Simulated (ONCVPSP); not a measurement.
**An ONCV potential for Ga, from input to tests**

Task: generate the file, and judge it by its errors in other configurations, its logarithmic derivatives, its ghosts and its cutoff.

Program: ONCVPSP 4.0.1.1 (patched build). Reference atom: PBEsol, scalar-relativistic, spherical and spin-unpolarised. All values are calculated.

**1. Starting point**

Typed settings, in words:

| Property | Result |
| --- | --- |
| element | gallium (Ga, Z = 31) |
| type | optimised norm-conserving Vanderbilt (ONCV) |
| frozen core | [Ne] |
| valence charge | 21 |
| reference configuration | 3s2 3p6 3d10 4s2 4p1 |
| partial waves | 3s+4s: rc 0.90 bohr, ncon 3, nbas 6, qcut 14.1 1/bohr, 2 projectors; 3p+4p: rc 1.15 bohr, ncon 3, nbas 7, qcut 10.9 1/bohr, 2 projectors; 3d: rc 0.90 bohr, ncon 3, nbas 8, qcut 20.2 1/bohr, 3 projectors, debl 2.6 Ha; f scattering state at 0.04 Ha: rc 1.15 bohr, ncon 4, nbas 9, qcut 10.3 1/bohr, 3 projectors, debl 2.4 Ha |
| local potential | polynomial inside 0.85 bohr (lpopt 5, dvloc0 3 Ha) |
| core correction | Teter function, fcfact 3.25, rcfact 1.3 |

An earlier all-electron run gives the scale for the radii.

All-electron outer shells of the reference configuration (PBEsol, scalar-relativistic, ld1.x):

| shell | level (eV) | outermost node (bohr) | outermost maximum (bohr) |
| --- | --- | --- | --- |
| 2s | -1261.21 | 0.07 | 0.18 |
| 2p | -1098.23 | – | 0.15 |
| 3s | -147.78 | 0.27 | 0.56 |
| 3p | -98.68 | 0.24 | 0.56 |
| 3d | -19.16 | – | 0.53 |
| 4s | -8.96 | 0.81 | 1.90 |
| 4p | -2.57 | 0.87 | 2.53 |

**2. Generation**

The input, Ga.dat:

```
# ATOM AND REFERENCE CONFIGURATION
# atsym  z   nc   nv     iexc    psfile
  Ga 31.00    3    5  -116133      upf
#
#   n    l    f
    1    0    2.00
    2    0    2.00
    2    1    6.00
    3    0    2.00
    3    1    6.00
    3    2   10.00
    4    0    2.00
    4    1    1.00
#
# PSEUDOPOTENTIAL AND OPTIMIZATION
# lmax
    3
#
#   l,   rc,      ep,       ncon, nbas, qcut
    0    0.90    0.00    3    6   14.10
    1    1.15    0.00    3    7   10.90
    2    0.90    0.00    3    8   20.20
    3    1.15    0.04    4    9   10.30
#
# LOCAL POTENTIAL
# lloc, lpopt,  rc(5),   dvloc0
    4    5    0.85    3.00
#
# VANDERBILT-KLEINMAN-BYLANDER PROJECTORs
# l, nproj, debl
    0    2    3.30
    1    2    3.80
    2    3    2.60
    3    3    2.40
#
# MODEL CORE CHARGE
# icmod, fcfact, rcfact
    3    3.25    1.30
#
# LOG DERIVATIVE ANALYSIS
# epsh1, epsh2, depsh
   -7.00    5.00    0.04
#
# OUTPUT GRID
# rlmax, drl
    6.00    0.01
#
# TEST CONFIGURATIONS
# ncnf
    4
# nvcnf
#   n    l    f
    5
    3    0    2.00
    3    1    6.00
    3    2   10.00
    4    0    2.00
    4    1    0.00
#
    5
    3    0    2.00
    3    1    6.00
    3    2   10.00
    4    0    1.00
    4    1    0.00
#
    5
    3    0    2.00
    3    1    6.00
    3    2   10.00
    4    0    0.00
    4    1    0.00
#
    5
    3    0    2.00
    3    1    6.00
    3    2   10.00
    4    0    0.00
    4    1    3.00
#
```

The run is started by

```bash
oncvpsp.x < Ga.dat > Ga.out
```

Output in Ga.out (without the consistency checks and plot data):

```text
ONCVPSP  (Optimized Norm-Conservinng Vanderbilt PSeudopotential)
scalar-relativistic version 4.0.1.1, modified

#   n    l    f        energy (Ha)
    1    0    2.00    -3.7561965E+02
    2    0    2.00    -4.6348649E+01
    2    1    6.00    -4.0359209E+01
    3    0    2.00    -5.4307204E+00
    3    1    6.00    -3.6264969E+00
    3    2   10.00    -7.0419174E-01
    4    0    2.00    -3.2937413E-01
    4    1    1.00    -9.4479440E-02

Reference configufation results
  iterations    32
  all-electron total energy (Ha)   -1.94245904D+03

Begin loop to  construct optimized pseudo wave functions
and semi-local pseudopoentials for all angular momenta

Calculating optimized projector #   1

 for l=   0

    Fraction of norm inside rc  0.854770
    Optimizing pswf for qcut=  14.11 a_B^-1,  ecut=  99.61 Ha
    Residual kinetic energy error=  5.01D-06 Ha

    Energy error per electron        Cutoff
         Ha          eV             Ha
         0.01000     0.27211       57.72
         0.00100     0.02721       72.41
         0.00010     0.00272       83.82
         0.00001     0.00027       94.81

Calculating optimized projector #   2

 for l=   0

    Fraction of norm inside rc  0.031722
    Optimizing pswf for qcut=  14.11 a_B^-1,  ecut=  99.61 Ha
    Residual kinetic energy error=  5.25D-07 Ha

    Energy error per electron        Cutoff
         Ha          eV             Ha
         0.01000     0.27211       41.52
         0.00100     0.02721       60.90
         0.00010     0.00272       76.04
         0.00001     0.00027       87.36

Calculating optimized projector #   1

 for l=   1

    Fraction of norm inside rc  0.939318
    Optimizing pswf for qcut=  10.90 a_B^-1,  ecut=  59.40 Ha
    Residual kinetic energy error=  6.96D-06 Ha

    Energy error per electron        Cutoff
         Ha          eV             Ha
         0.01000     0.27211       37.96
         0.00100     0.02721       46.15
         0.00010     0.00272       52.48
         0.00001     0.00027       58.88

Calculating optimized projector #   2

 for l=   1

    Fraction of norm inside rc  0.019721
    Optimizing pswf for qcut=  10.90 a_B^-1,  ecut=  59.40 Ha
    Residual kinetic energy error=  8.73D-07 Ha

    Energy error per electron        Cutoff
         Ha          eV             Ha
         0.01000     0.27211       25.34
         0.00100     0.02721       36.69
         0.00010     0.00272       45.85
         0.00001     0.00027       52.93

   Wellstate for l =  2  n =  5
     eigenvalue =   1.8958
     asymptotic potential =   2.3958
     half-point radius =  3.4966

   Wellstate for l =  2  n =  5
     eigenvalue =   4.4958
     asymptotic potential =   4.9958
     half-point radius =  2.1769

Calculating optimized projector #   1

 for l=   2

    Fraction of norm inside rc  0.676109
    Optimizing pswf for qcut=  20.18 a_B^-1,  ecut= 203.56 Ha
    Residual kinetic energy error=  3.48D-08 Ha

    Energy error per electron        Cutoff
         Ha          eV             Ha
         0.01000     0.27211      114.68
         0.00100     0.02721      137.21
         0.00010     0.00272      156.87
         0.00001     0.00027      172.60

Calculating optimized projector #   2

 for l=   2

    Fraction of norm inside rc  0.043608
    Optimizing pswf for qcut=  20.18 a_B^-1,  ecut= 203.56 Ha
    Residual kinetic energy error=  7.33D-09 Ha

    Energy error per electron        Cutoff
         Ha          eV             Ha
         0.01000     0.27211       94.32
         0.00100     0.02721      122.61
         0.00010     0.00272      145.80
         0.00001     0.00027      164.63

Calculating optimized projector #   3

 for l=   2

    Fraction of norm inside rc  0.056845
    Optimizing pswf for qcut=  20.18 a_B^-1,  ecut= 203.56 Ha
    Residual kinetic energy error=  4.31D-08 Ha

    Energy error per electron        Cutoff
         Ha          eV             Ha
         0.01000     0.27211      107.36
         0.00100     0.02721      134.60
         0.00010     0.00272      156.75
         0.00001     0.00027      174.45

   Wellstate for l =  3  n =  4
     eigenvalue =   0.0400
     asymptotic potential =   0.5400
     half-point radius = 60.6228

   Wellstate for l =  3  n =  5
     eigenvalue =   2.4400
     asymptotic potential =   2.9400
     half-point radius =  3.5422

   Wellstate for l =  3  n =  6
     eigenvalue =   4.8400
     asymptotic potential =   5.3400
     half-point radius =  3.1411

Calculating optimized projector #   1

 for l=   3

    Fraction of norm inside rc  0.000000
    Optimizing pswf for qcut=  10.28 a_B^-1,  ecut=  52.88 Ha
    Residual kinetic energy error=  9.27D-07 Ha

    Energy error per electron        Cutoff
         Ha          eV             Ha
         0.01000     0.27211        0.01
         0.00100     0.02721        0.06
         0.00010     0.00272        0.20
         0.00001     0.00027        0.45

Calculating optimized projector #   2

 for l=   3

    Fraction of norm inside rc  0.031101
    Optimizing pswf for qcut=  10.28 a_B^-1,  ecut=  52.88 Ha
    Residual kinetic energy error=  1.02D-04 Ha

    Energy error per electron        Cutoff
         Ha          eV             Ha
         0.01000     0.27211       18.22
         0.00100     0.02721       36.91
         0.00010     0.00272       53.13
         0.00001     0.00027      196.88

Calculating optimized projector #   3

 for l=   3

    Fraction of norm inside rc  0.083905
    Optimizing pswf for qcut=  10.28 a_B^-1,  ecut=  52.88 Ha
    Residual kinetic energy error=  7.02D-04 Ha

    Energy error per electron        Cutoff
         Ha          eV             Ha
         0.01000     0.27211       33.56
         0.00100     0.02721       50.22
         0.00010     0.00272      203.29
         0.00001     0.00027      386.02

Construct Vanderbilt / Kleinmman-Bylander projectors

B matrix Hermiticity error, ll=   0
   1   2    7.9792E-04

  Orthonormal projector coefficients  2.0613E+01 -3.2113E-01

B matrix Hermiticity error, ll=   1
   1   2    3.1693E-04

  Orthonormal projector coefficients -2.2983E+00 -8.2149E-01

B matrix Hermiticity error, ll=   2
   1   2   -3.2882E-04
   1   3   -7.7729E-04
   2   3   -1.3496E-04

  Orthonormal projector coefficients -3.1914E+01 -1.2460E+01 -1.9409E+00

B matrix Hermiticity error, ll=   3
   1   2    1.2474E-08
   1   3   -5.2673E-08
   2   3    4.3210E-05

  Orthonormal projector coefficients -2.1968E+02 -4.5952E+01 -2.8556E+00

Model core correction analysis
  based on d2Exc/dn_idn_j

d2excae - all-electron derivatives

   -4.425383D-02   -4.147870D-02   -3.241820D-02   -2.260987D-03
   -8.957859D-04
   -4.147883D-02   -4.022427D-02   -3.200092D-02   -2.684388D-03
   -1.029348D-03
   -3.241849D-02   -3.200109D-02   -3.043060D-02   -6.147932D-03
   -2.484510D-03
   -2.260935D-03   -2.684272D-03   -6.147153D-03   -3.283828D-02
   -2.472083D-02
   -8.957929D-04   -1.029343D-03   -2.484224D-03   -2.471605D-02
   -2.958694D-02

d2excps - pseudofunction derivatives with no core correction

   -4.517928D-02   -4.287618D-02   -3.660845D-02   -2.398193D-03
   -9.769267D-04
   -4.287621D-02   -4.118247D-02   -3.561399D-02   -2.771667D-03
   -1.063494D-03
   -3.660867D-02   -3.561411D-02   -3.292682D-02   -6.400539D-03
   -2.595977D-03
   -2.398086D-03   -2.771547D-03   -6.399765D-03   -3.285085D-02
   -2.472609D-02
   -9.769304D-04   -1.063489D-03   -2.595694D-03   -2.472131D-02
   -2.958844D-02

rms 2nd derivative error    1.712968E-03

rmatch, rhocmatch    0.3158  116.1674

Teter function model core charge with specified parameters

d2excps - pseudofunction derivatives with core correction

   -4.281005D-02   -4.111651D-02   -3.518411D-02   -2.214900D-03
   -9.103160D-04
   -4.111655D-02   -3.982382D-02   -3.442319D-02   -2.636242D-03
   -1.012596D-03
   -3.518427D-02   -3.442330D-02   -3.179725D-02   -6.294183D-03
   -2.552919D-03
   -2.214839D-03   -2.636120D-03   -6.293408D-03   -3.283689D-02
   -2.472104D-02
   -9.103193D-04   -1.012589D-03   -2.552635D-03   -2.471626D-02
   -2.958656D-02

rms 2nd derivative error    1.121986E-03

Pseudoatom total energy -257.436082

Diagnostic tests using Vanderbilt-Kleinman-Bylander pseudopotentials
  1 or more projectors used as specified by nproj input data

   l    rcore       rmatch      e in        delta e   norm test  slope test

   0   0.9051427   0.9326248  -5.4307204  -0.0000649   1.0003198   1.0003261
   0   0.9051427   0.9326248  -0.3293741   0.0000159   1.0000839   1.0001002

   1   1.1567361   1.1918571  -3.6264969  -0.0000647   1.0002991   1.0002894
   1   1.1567361   1.1918571  -0.0944794   0.0000063   1.0000688   1.0000666

   2   0.9051427   0.9326248  -0.7041917  -0.0000290   1.0002019   1.0002061
   2   0.9051427   0.9326248   1.8958083  -0.0000133   1.0004581   1.0004581
   2   0.9051427   0.9326248   4.4958083   0.0000981   1.0005587   1.0005587

   3   1.1567361   1.1918571   0.0400000   0.0000320   1.0000764   1.0000764
   3   1.1567361   1.1918571   2.4400000   0.0000635   1.0001459   1.0001459
   3   1.1567361   1.1918571   4.8400000   0.0000160   1.0002496   1.0002496

 Testing for bound ghosts
   n   l    E NL Schr. Eq   E Basis Diag.   E Cutoff

   1   0       -5.430785       -5.430727    155.49
   2   0       -0.329358        0.134206    155.49

   2   1       -3.626562       -3.626528    167.40
   3   1       -0.094473        0.198523    167.40

   3   2       -0.704221       -0.691261    540.78

 Testing for highly-localized positive-energy ghosts
       l    <radius>/rc     E Basis Diag.   E Cutoff

       3        0.746336       17.248341    452.77  WARNING - GHOST(+)

       3        0.757482      105.659108    452.77  WARNING - GHOST(+)

Test configuration 0

   n   l     f        eae           eps        diff
   1   0  2.0000 -375.61965393
   2   0  2.0000  -46.34864928
   2   1  6.0000  -40.35920948
   3   0  2.0000   -5.43072042   -5.43078528   -6.49D-05
   3   1  6.0000   -3.62649692   -3.62656165   -6.47D-05
   3   2 10.0000   -0.70419174   -0.70422070   -2.90D-05
   4   0  2.0000   -0.32937413   -0.32935825    1.59D-05
   4   1  1.0000   -0.09447944   -0.09447313    6.31D-06

    Total energies and differences
      AE_ref= -1.94245904D+03  AE_tst= -1.94245904D+03  dif=  0.00D+00
      PS_ref= -2.57436082D+02  PS_tst= -2.57436082D+02  dif= -4.66D-12
      PSP excitation error=  4.66D-12

Test configuration 1

   n   l     f        eae           eps        diff
   1   0  2.0000 -375.92733777
   2   0  2.0000  -46.65355864
   2   1  6.0000  -40.66447422
   3   0  2.0000   -5.73608184   -5.73606340    1.84D-05
   3   1  6.0000   -3.93199529   -3.93198285    1.24D-05
   3   2 10.0000   -1.00907077   -1.00911440   -4.36D-05
   4   0  2.0000   -0.60131681   -0.60128928    2.75D-05

    Total energies and differences
      AE_ref= -1.94245904D+03  AE_tst= -1.94225032D+03  dif=  2.09D-01
      PS_ref= -2.57436082D+02  PS_tst= -2.57227339D+02  dif=  2.09D-01
      PSP excitation error= -1.57D-05

Test configuration 2

   n   l     f        eae           eps        diff
   1   0  2.0000 -376.37605627
   2   0  2.0000  -47.09223196
   2   1  6.0000  -41.10399110
   3   0  2.0000   -6.17882276   -6.17860363    2.19D-04
   3   1  6.0000   -4.37474556   -4.37461227    1.33D-04
   3   2 10.0000   -1.44746884   -1.44764352   -1.75D-04
   4   0  1.0000   -0.95668758   -0.95661600    7.16D-05

    Total energies and differences
      AE_ref= -1.94245904D+03  AE_tst= -1.94147356D+03  dif=  9.85D-01
      PS_ref= -2.57436082D+02  PS_tst= -2.56450495D+02  dif=  9.86D-01
      PSP excitation error= -1.05D-04

Test configuration 3

psatom: WARNING lschvkbb convergence error n,l,iter=   3   1   4
ea(ii),et,emin,emax -1.028562E-01 -1.131419E-01 -1.131419E-01 -1.131419E-01
run_config: WARNING for fully non-local PS atom, stg. 1
 WARNING no output for configuration 4

Test configuration 4

   n   l     f        eae           eps        diff
   1   0  2.0000 -375.75606837
   2   0  2.0000  -46.47847986
   2   1  6.0000  -40.48924072
   3   0  2.0000   -5.56664160   -5.56661889    2.27D-05
   3   1  6.0000   -3.76227330   -3.76238177   -1.08D-04
   3   2 10.0000   -0.83584372   -0.83602839   -1.85D-04
   4   1  3.0000   -0.14787032   -0.14786003    1.03D-05

    Total energies and differences
      AE_ref= -1.94245904D+03  AE_tst= -1.94196695D+03  dif=  4.92D-01
      PS_ref= -2.57436082D+02  PS_tst= -2.56943926D+02  dif=  4.92D-01
      PSP excitation error= -5.98D-05
```

Wall time 11 s (1 thread of Neoverse-N1, shared host).

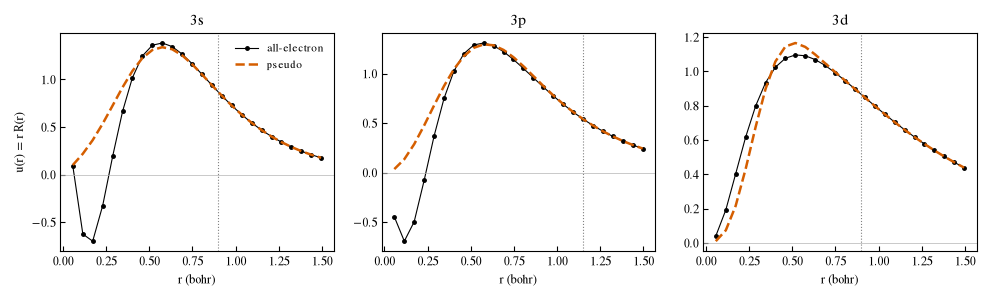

All-electron and pseudo partial waves (3s, 3p, 3d), with the matching radii dotted. The curves join 26 sampled radii, too few to resolve the innermost nodes.

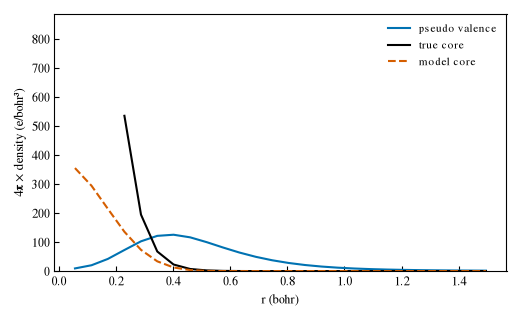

Valence density, true core and model core. The true core is left out near the nucleus, where the program caps it.

**3. Transferability, from the output's test configurations**

1 test gave no usable energy difference (3s2 3p6 3d10 4s0 4p0).

The tests as a table, with energies relative to 3s2 3p6 3d10 4s2 4p1.

| valence configuration | charge | ΔE all-electron (eV) | error AE − PS (meV) |
| --- | --- | --- | --- |
| 3s2 3p6 3d10 4s2 4p0 | +1 | 5.680 | -0.4 |
| 3s2 3p6 3d10 4s1 4p0 | +2 | 26.816 | -2.9 |
| 3s2 3p6 3d10 4s0 4p3 | 0 | 13.391 | -1.6 |

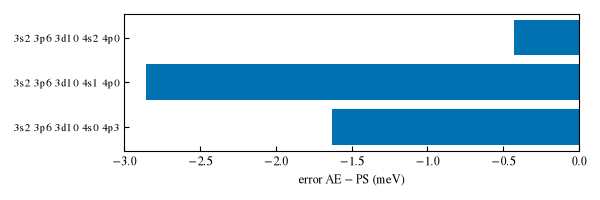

Error of the potential in each test configuration.

**4. Logarithmic derivatives**

Taken from the files of the generation run. The phase is arctan(r·R′/R) of the radial function R, unwrapped, with energies in Ha. A pole is an energy at which the radial function vanishes at the test radius. The pseudo phase is shifted by a multiple of π to meet the all-electron one at the reference energy. Levels narrower than the energy grid can be missing from the poles. The last column is the largest difference on the grid between −0.5 and +0.5 Ha.

| channel | radius (bohr) | reference (Ha) | poles AE | poles PS | window around the reference with phases within 0.05 rad (Ha) | largest difference near zero (rad) |
| --- | --- | --- | --- | --- | --- | --- |
| s | 0.92 | -0.33 | -2.80 | -2.80 | the whole range | 0.000 |
| p | 1.17 | -0.09 | -2.89 | -2.89 | the whole range | 0.000 |
| d | 0.92 | -0.70 | 1.78 | 1.78 | the whole range | 0.000 |
| f | 1.17 | 0.04 | none | none | the whole range | 0.000 |

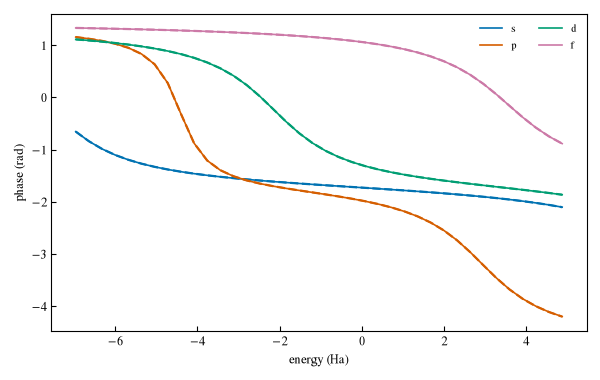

All-electron (solid) and pseudo (dashed) phases against energy.

**5. Convergence and ghost test**

From the same output: the cutoffs (Ha) at which the residual kinetic energy of the hardest occupied pseudo-wave falls to 1 and 0.1 mHa per electron are 137 Ha and 157 Ha.

The program's own ghost test: no bound ghost flagged; GHOST(+) flagged for f at 469.4 eV, f at 2875.1 eV.

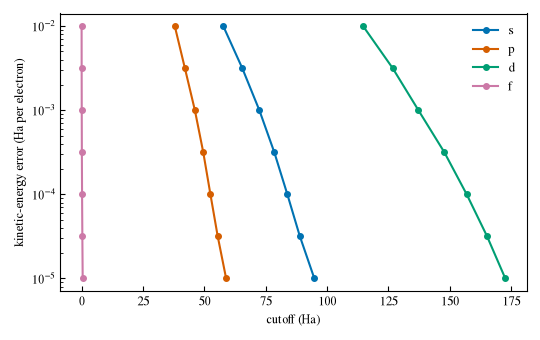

Convergence profile of the first projector's wave in each channel.

**6. What came out**

| quantity | value |
| --- | --- |
| cutoffs for 1 and 0.1 mHa per electron, occupied waves | 137 Ha and 157 Ha |
| bound ghosts | none found |
| GHOST(+) flags | f at 469 eV, f at 2875 eV |
| largest test error (AE − PS) | -2.9 meV, for 3s2 3p6 3d10 4s1 4p0 (1 test unsolved) |
| largest phase difference near zero energy, channels read | 0.000 rad |
| rms error of d²Exc/dn², without and with the model core | 1.71 and 1.12 mHa |

By total energies transferability is very good where solved: the largest error is 2.9 meV on 26.8 eV, for 3s2 3p6 3d10 4s1 4p0. Of the tests 1 gave no usable energy difference, which is a warning in itself. The potential is very hard: the looser tolerance needs 137 Ha. At the looser tolerance the 3d wave is the slowest; 3s needs 72 Ha. It is free of bound ghosts as far as tested. Near zero energy the phases of the channels with partial waves agree within 0.001 rad. The program also flags highly localised states, GHOST(+) (f). These are tests on the free atom; a crystal test is still owed.
